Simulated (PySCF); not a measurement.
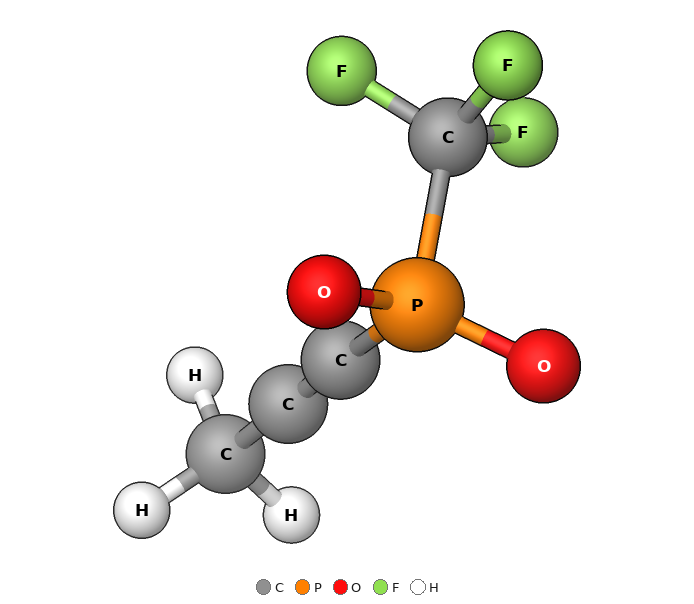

The species has charge −1 and is a spin singlet. The computed structure is the end point of a GFN2-xTB optimisation. No frequency run is at hand to confirm it as a minimum. Level of theory: CAM-B3LYP/def2-SVPD, gas phase (PySCF 2.14.0).

What does the calculation give?

The species is C4H3F3O2P(-) (`CC#C[P@](=O)([O-])C(F)(F)F`).
- HOMO energy (Kohn–Sham orbital): −4.59 eV
- mean static polarisability: 84.8 bohr³

The geometry is semi-empirical. Around P such bond lengths and angles can be off by a tenth of an ångström or more and by several degrees, and values that hang on the shape move with them.

Timing: the TDDFT CAM-B3LYP/def2-SVPD run behind this (13 atoms in its input) took 70 s on one thread of Arm Neoverse V1, with a peak memory of 1.1 GiB. The host was shared, so the time is rough.
